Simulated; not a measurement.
**GeH5NOSi: harmonic frequencies at the relaxed geometry in Python**

At which frequencies does GeH5NOSi vibrate? Wanted for GeH5NOSi: harmonic frequencies at the relaxed geometry. SMILES: N[SiH]1[O][GeH2]1.

Program: an electronic-structure code through its Python package. Level of theory: CAM-B3LYP/def2-SVP. These are calculated values, not measurements.

## (1) The structure

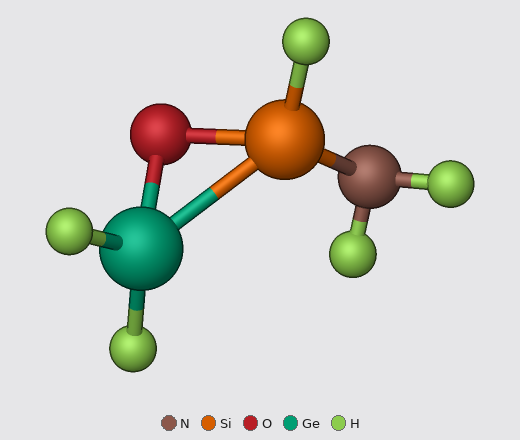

The starting structure, viewed from a chosen angle; nitrogen brown, silicon orange, oxygen red, germanium teal, hydrogen green.

No structure file is read: the coordinates are typed or built in the script.

## (2) The script

Contents of freq_geh5nosi.py:

```python
"""Vibrations of GeH5NOSi."""

import dft as az
from ase import Atoms
import numpy as np


def main() -> None:
    atoms = Atoms(["N", "Si", "O", "Ge", "H", "H", "H", "H", "H"], positions=[
        [-0.7639, 1.6075, 0.2623],
        [0.3951, 0.5717, -0.5071],
        [1.2275, -0.2554, 0.6941],
        [0.3187, -1.6237, 0.1389],
        [-1.4851, 1.0336, 0.7441],
        [-1.3443, 2.1148, -0.5308],
        [1.3689, 1.1314, -1.4843],
        [1.1697, -2.651, -0.6045],
        [-0.7982, -1.9754, 1.2703],
    ])
    molecule = az.Crystal.molecule_from_ase(atoms)

    calc = molecule.calculation().basis(gaussian="def2-SVP").functional("cam_b3lyp")
    symbols = [site.symbol for site in molecule.cartesian_sites]
    start = np.array([site.position_ang for site in molecule.cartesian_sites], dtype=float)
    report = calc.relax(force_tolerance=0.003, max_steps=100).run().report
    end = np.array(report["positions_ang"])

    print("bond        before    after (A)")
    for i, j in [(0, 1), (0, 4), (0, 5), (1, 2), (1, 3), (1, 6), (2, 3), (3, 7), (3, 8)]:
        d0, d1 = (np.linalg.norm(xyz[i] - xyz[j]) for xyz in (start, end))
        print(f"{symbols[i]}{i}-{symbols[j]}{j}".ljust(10), f"{d0:8.4f} {d1:8.4f}")
    for i, j, k in [(1, 0, 4), (1, 0, 5), (4, 0, 5), (0, 1, 2), (0, 1, 3), (0, 1, 6), (2, 1, 3), (2, 1, 6)]:
        u, v = end[i] - end[j], end[k] - end[j]
        print(f"angle {symbols[i]}{i}-{symbols[j]}{j}-{symbols[k]}{k}: {np.degrees(np.arccos(np.clip(u @ v / np.linalg.norm(u) / np.linalg.norm(v), -1, 1))):.2f} deg")

    # frequencies need a stationary point, so they are taken at the relaxed geometry
    minimum = az.Crystal.molecule()
    for symbol, xyz in zip(symbols, end):
        minimum = minimum.atom(symbol, xyz.tolist())
    vibrating = minimum.calculation()
    vibrating = vibrating.basis(gaussian="def2-SVP")
    vibrating = vibrating.functional("cam_b3lyp").phonons(temperatures=(100, 500, 100))
    vib = vibrating.run().report["vibrations"]
    sums = vib["harmonic_sums"]
    modes = [m["omega_inv_cm"] for m in sums["modes_at_gamma"] if m["rigid_motion"] == "no"]
    print("frequencies (1/cm):", " ".join(f"{w:.0f}" for w in modes))
    print("imaginary modes:", sum(w < 0 for w in modes), " zero-point energy:", round(sums["zero_point_energy_ev"], 4), "eV")
    print("T (K)   F_vib (eV)   S_vib (meV/K)   C_vib (meV/K)")
    for row in zip(sums["temperatures_k"], sums["vibrational_free_energy_ev"], vib["entropy_ev_per_k"], vib["heat_capacity_ev_per_k"]):
        print(f"{row[0]:6.1f} {row[1]:11.4f} {1000 * row[2]:13.4f} {1000 * row[3]:15.4f}")

    # all hydrogen replaced by deuterium
    heavier = vibrating.phonons(masses={"H": 2.014102}).run().report["vibrations"]["harmonic_sums"]
    print("deuterated (1/cm):", " ".join(f"{m['omega_inv_cm']:.0f}" for m in heavier["modes_at_gamma"] if m["rigid_motion"] == "no"))
    print("zero-point energy falls by", round(sums["zero_point_energy_ev"] - heavier["zero_point_energy_ev"], 4), "eV")


if __name__ == "__main__":
    main()
```

## (3) The input behind the calls

The package turns the script's settings into the engine's input (first run):

```yaml
crystal:
  periodic: [false, false, false]
  atoms:
    - { symbol: "N", position_ang: [-0.7639, 1.6075, 0.2623] }
    - { symbol: Si, position_ang: [0.3951, 0.5717, -0.5071] }
    - { symbol: O, position_ang: [1.2275, -0.2554, 0.6941] }
    - { symbol: Ge, position_ang: [0.3187, -1.6237, 0.1389] }
    - { symbol: H, position_ang: [-1.4851, 1.0336, 0.7441] }
    - { symbol: H, position_ang: [-1.3443, 2.1148, -0.5308] }
    - { symbol: H, position_ang: [1.3689, 1.1314, -1.4843] }
    - { symbol: H, position_ang: [1.1697, -2.651, -0.6045] }
    - { symbol: H, position_ang: [-0.7982, -1.9754, 1.2703] }
basis:
  gaussian:
    orbitals: def2-SVP
hamiltonian:
  xc: cam_b3lyp
relax:
  f_tol: 0.003
  max_steps: 100
```

## (4) Launch

The run is started by

```console
python freq_geh5nosi.py
```

What it wrote:

```text
bond        before    after (A)
N0-Si1       1.7344   1.6961
N0-H4        1.0400   1.0132
N0-H5        1.1060   1.0129
Si1-O2       1.6792   1.6451
Si1-Ge3      2.2897   2.2981
Si1-H6       1.4888   1.4813
O2-Ge3       1.7339   1.9169
Ge3-H7       1.5272   1.5401
Ge3-H8       1.6283   1.5401
angle Si1-N0-H4: 123.72 deg
angle Si1-N0-H5: 122.56 deg
angle H4-N0-H5: 113.32 deg
angle N0-Si1-O2: 118.57 deg
angle N0-Si1-Ge3: 127.13 deg
angle N0-Si1-H6: 106.73 deg
angle O2-Si1-Ge3: 55.22 deg
angle O2-Si1-H6: 120.19 deg
frequencies (1/cm): 152 213 280 347 357 406 503 604 643 712 747 868 904 914 1018 1532 2136 2142 2278 3615 3716
imaginary modes: 0  zero-point energy: 1.4932 eV
T (K)   F_vib (eV)   S_vib (meV/K)   C_vib (meV/K)
 100.0      1.4914        0.0682          0.1688
 200.0      1.4745        0.2813          0.4772
 300.0      1.4342        0.5252          0.7306
 400.0      1.3697        0.7620          0.9146
 500.0      1.2824        0.9813          1.0491
deuterated (1/cm): 137 167 223 287 303 333 416 444 520 543 597 646 703 815 977 1174 1518 1529 1641 2614 2744
zero-point energy falls by 0.3568 eV
```

It took 11 min on 1 thread of Intel Xeon Platinum 8488C (Sapphire Rapids), shared host; peak memory 0.36 GiB.

## (5) What changed from run to run

The engine's inputs for the other runs:

Run 2, against run 1:

```diff
@@ -4,9 +4,9 @@
-    - { symbol: "N", position_ang: [-0.7639, 1.6075, 0.2623] }
-    - { symbol: Si, position_ang: [0.3951, 0.5717, -0.5071] }
-    - { symbol: O, position_ang: [1.2275, -0.2554, 0.6941] }
-    - { symbol: Ge, position_ang: [0.3187, -1.6237, 0.1389] }
-    - { symbol: H, position_ang: [-1.4851, 1.0336, 0.7441] }
-    - { symbol: H, position_ang: [-1.3443, 2.1148, -0.5308] }
-    - { symbol: H, position_ang: [1.3689, 1.1314, -1.4843] }
-    - { symbol: H, position_ang: [1.1697, -2.651, -0.6045] }
-    - { symbol: H, position_ang: [-0.7982, -1.9754, 1.2703] }
+    - { symbol: "N", position_ang: [-0.8774846471553851, 1.633182828615536, 0.05570208675860378] }
+    - { symbol: Si, position_ang: [0.3148381668520098, 0.5053026734386826, -0.3719670923833013] }
+    - { symbol: O, position_ang: [1.1436687760283724, -0.25651191147898633, 0.827593106018081] }
+    - { symbol: Ge, position_ang: [0.28138568719703844, -1.7605983864016, 0.009745192134637997] }
+    - { symbol: H, position_ang: [-1.5055976107410947, 1.5167813259527456, 0.8421696587196201] }
+    - { symbol: H, position_ang: [-1.1027250164615012, 2.433924204717655, -0.5223293417726839] }
+    - { symbol: H, position_ang: [1.0381424250306002, 1.0698388371285652, -1.5349310164033527] }
+    - { symbol: H, position_ang: [1.3727012488446648, -2.757778212305822, -0.4221650649064329] }
+    - { symbol: H, position_ang: [-0.576529029594705, -2.430641359666777, 1.0991824718348282] }
@@ -18,3 +18,5 @@
-relax:
-  f_tol: 0.003
-  max_steps: 100
+phonons:
+  temperatures:
+    t_min: 100.0
+    t_max: 500.0
+    t_step: 100.0
```

Run 3, against run 1:

```diff
@@ -4,9 +4,9 @@
-    - { symbol: "N", position_ang: [-0.7639, 1.6075, 0.2623] }
-    - { symbol: Si, position_ang: [0.3951, 0.5717, -0.5071] }
-    - { symbol: O, position_ang: [1.2275, -0.2554, 0.6941] }
-    - { symbol: Ge, position_ang: [0.3187, -1.6237, 0.1389] }
-    - { symbol: H, position_ang: [-1.4851, 1.0336, 0.7441] }
-    - { symbol: H, position_ang: [-1.3443, 2.1148, -0.5308] }
-    - { symbol: H, position_ang: [1.3689, 1.1314, -1.4843] }
-    - { symbol: H, position_ang: [1.1697, -2.651, -0.6045] }
-    - { symbol: H, position_ang: [-0.7982, -1.9754, 1.2703] }
+    - { symbol: "N", position_ang: [-0.8774846471553851, 1.633182828615536, 0.05570208675860378] }
+    - { symbol: Si, position_ang: [0.3148381668520098, 0.5053026734386826, -0.3719670923833013] }
+    - { symbol: O, position_ang: [1.1436687760283724, -0.25651191147898633, 0.827593106018081] }
+    - { symbol: Ge, position_ang: [0.28138568719703844, -1.7605983864016, 0.009745192134637997] }
+    - { symbol: H, position_ang: [-1.5055976107410947, 1.5167813259527456, 0.8421696587196201] }
+    - { symbol: H, position_ang: [-1.1027250164615012, 2.433924204717655, -0.5223293417726839] }
+    - { symbol: H, position_ang: [1.0381424250306002, 1.0698388371285652, -1.5349310164033527] }
+    - { symbol: H, position_ang: [1.3727012488446648, -2.757778212305822, -0.4221650649064329] }
+    - { symbol: H, position_ang: [-0.576529029594705, -2.430641359666777, 1.0991824718348282] }
@@ -18,3 +18,7 @@
-relax:
-  f_tol: 0.003
-  max_steps: 100
+phonons:
+  temperatures:
+    t_min: 100.0
+    t_max: 500.0
+    t_step: 100.0
+  masses:
+    - { species: H, mass: 2.014102 }
```

Lines on the test bed's own set-up are left out of the output.

A comment line of the script is reworded here; the code is as run.

## (6) The engine's runs

The 3 runs, in the order started:

| run | kind of run | energy from run 1 (eV) | SCF cycles in all | CPU time (s) |
| --- | --- | --- | --- | --- |
| 1 | relaxation | 0.0000 | 103 | 100 |
| 2 | phonons | 0.0000 | 325 | 280 |
| 3 | phonons | 0.0000 | 325 | 280 |

## (7) The relaxation of run 1, step by step

The steps of the relaxation:

```
step  energy from step 1 (eV)  largest force component (eV/Å)
   1                   0.0000                          2.5713
   2                  -0.6003                          1.4770
   3                  -0.8214                          1.3060
   4                  -0.9318                          0.6375
   5                  -0.9500                          0.4299
   6                  -0.9495                          0.1445
   7                  -0.9566                          0.1868
   8                  -0.9564                          0.1147
   9                  -0.9582                          0.0252
  10                  -0.9583                          0.0332
  11                  -0.9583                          0.0231
  12                  -0.9584                          0.0401
  13                  -0.9584                          0.0027
```

Step 1 is the start. Steps 6, 8 were tried and not accepted.

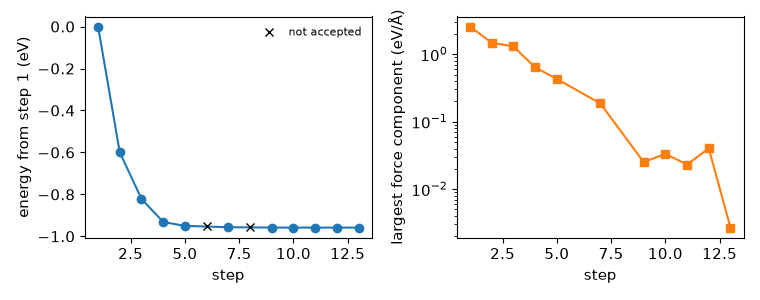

Energy and largest force along the relaxation.

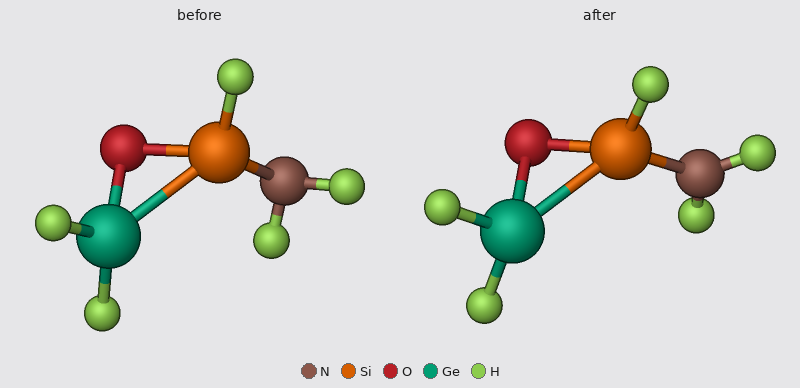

Before and after, at one scale.

Before: Bond lengths: N1–Si2 1.734 Å, Si2–O3 1.679 Å, Si2–Ge4 2.290 Å, O3–Ge4 1.734 Å, N1–H5 1.040 Å, N1–H6 1.106 Å, Si2–H7 1.489 Å, Ge4–H8 1.527 Å, Ge4–H9 1.628 Å. Angles (14 of 16 angles, heavy atoms first): N1–Si2–O3 107.9°, N1–Si2–Ge4 115.2°, O3–Si2–Ge4 48.9°, Si2–O3–Ge4 84.3°, Si2–Ge4–O3 46.9°, N1–Si2–H7 120.2°, O3–Si2–H7 109.3°, Ge4–Si2–H7 124.6°, Si2–N1–H5 109.8°, Si2–N1–H6 107.8°, Si2–Ge4–H8 119.3°, Si2–Ge4–H9 115.2°, O3–Ge4–H8 113.2°, O3–Ge4–H9 107.9°.

After: Bond lengths: N1–Si2 1.696 Å, Si2–O3 1.645 Å, Si2–Ge4 2.298 Å, O3–Ge4 1.917 Å, N1–H5 1.013 Å, N1–H6 1.013 Å, Si2–H7 1.481 Å, Ge4–H8 1.540 Å, Ge4–H9 1.540 Å. Angles (14 of 16 angles, heavy atoms first): N1–Si2–O3 118.6°, N1–Si2–Ge4 127.1°, O3–Si2–Ge4 55.2°, Si2–O3–Ge4 80.0°, Si2–Ge4–O3 44.8°, N1–Si2–H7 106.7°, O3–Si2–H7 120.2°, Ge4–Si2–H7 120.9°, Si2–N1–H5 123.7°, Si2–N1–H6 122.6°, Si2–Ge4–H8 125.6°, Si2–Ge4–H9 123.7°, O3–Ge4–H8 108.0°, O3–Ge4–H9 106.9°.

## (8) Vibrations

Frequencies (cm⁻¹; negative: imaginary): 152, 213, 280, 347, 357, 406, 503, 604, 643, 712, 747, 868, 904, 914, 1018, 1532, 2136, 2142, 2278, 3615, 3716.

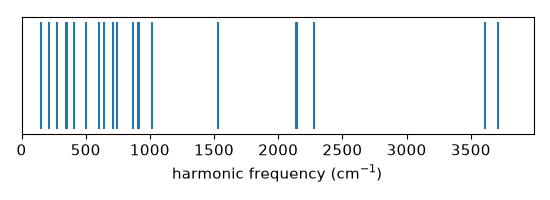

The harmonic frequencies as lines of equal height (no intensities).

## (9) What came out

| quantity | value |
| --- | --- |
| runs compared | 3 |
| highest frequency | 3716 cm⁻¹ |
| imaginary modes | 0 |
| zero-point energy | 1.493 eV |

Run 1: After 10 moves the largest shift is 0.534 Å, of atom 9 (H). All frequencies are real, so the geometry is a minimum. The values are harmonic; measured fundamentals also hold anharmonic shifts, mostly downward for stretches. The frequencies are harmonic and unscaled, in a modest basis. The result belongs to the one conformer reached from this start, and soft torsions count as harmonic oscillators.
